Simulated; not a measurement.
# CH3BFGaO: what the fields show

```xyz
8

F    -2.6764   -0.1333    1.4981
Ga   -1.1525   -0.0525    0.6723
C     0.7783    0.2011    0.4507
B     0.3583   -0.1402   -1.0634
O    -0.9736   -0.3616   -1.1640
H     1.4180   -0.5175    0.9663
H     1.1555    1.2058    0.6507
H     1.0924   -0.2018   -2.0107
```

Geometry: PBE0-D4/def2-TZVP.

The calculation used an electronic-structure code, RKS PBE0-D4/def2-TZVPP.

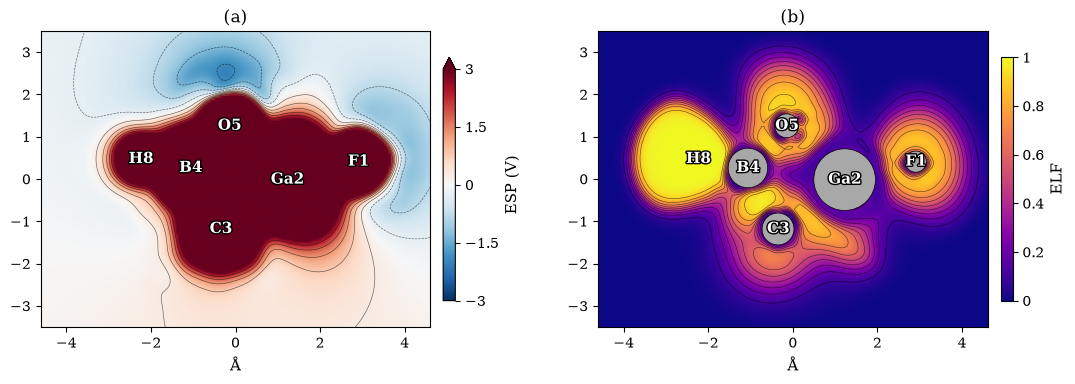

Figure 1. (a) electrostatic potential; (b) electron localisation function on the plane of atoms F1, Ga2 and O5. Grey discs cover the atomic cores in the ELF map.

> What does the map show?

The section cuts through F, Ga, C, B, O and H sites.
B–O (1.35 Å): the ELF peaks at about 0.90 between the atoms, as expected for a short, strongly polar bond.
C–B (1.61 Å): the ELF peaks at about 0.95 between the atoms; a covalent bond.
Ga–F (1.74 Å): the ELF peaks at about 0.80 in the valence shell of F, 0.5 Å from its nucleus, and is about 0.20 at the midpoint.
Ga–O (1.87 Å): the ELF peaks at about 0.85 in the valence shell of O, 0.6 Å from its nucleus, and is about 0.25 at the midpoint.
C–Ga (1.96 Å): the ELF peaks at about 0.85 in the valence shell of C, 0.6 Å from its nucleus, and is about 0.45 at the midpoint.
The ELF also peaks beside F1 and O5, away from the bonds: lone-pair regions.
In this plane, outside the dense part of the molecule, the potential is most negative (−2.0 V) near O5.

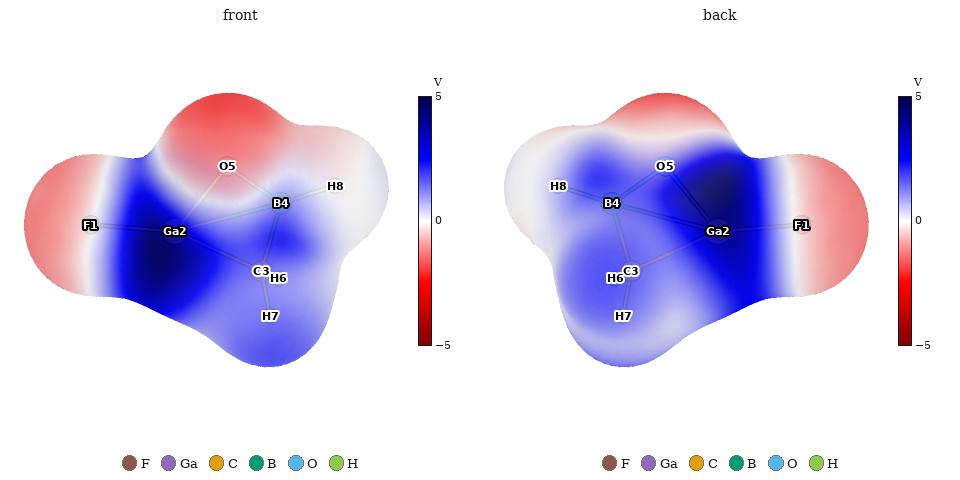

Figure 2. The electrostatic potential painted on the density surface at 0.004 e/bohr³, seen from the front and from behind; the colour scale runs from red (negative) to blue (positive).

> Where is the surface potential most negative and most positive?

The most negative region (about −1.8 V, or −42 kcal/mol for a unit charge) lies over O5, the most positive (about +4.7 V, or +108 kcal/mol for a unit charge) over Ga2. O5 is a likely acceptor of a hydrogen bond.

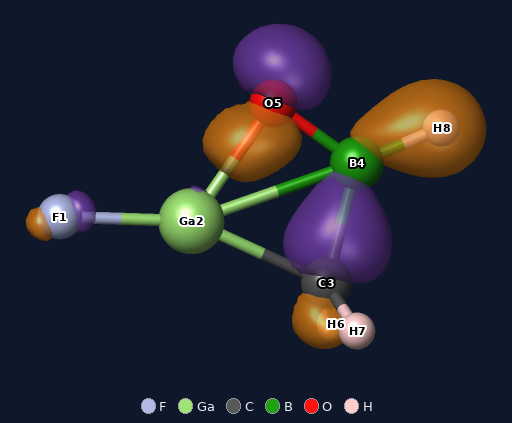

Figure 3. The HOMO at ±0.2 Å⁻³ᐟ² (orange and purple are the two phases), seen at a tilt.

> Describe this orbital and give its energy.

It lies mainly on O5 (about 35 %), C3 (about 20 %), B4 (about 15 %), H8 (about 15 %) and Ga2 (about 5 %). Its energy is −8.29 eV.

Cost: the PBE0-D4/def2-TZVPP single point behind this (8 atoms in its input) took 2.8 s of wall time on 4 threads of Arm Neoverse V2. Command: `dft run in.yaml --threads 4 --pin off --events-out ev --progress --plain --max-ram 10444MiB`. The host was shared, so the time is rough. The program was a development build.
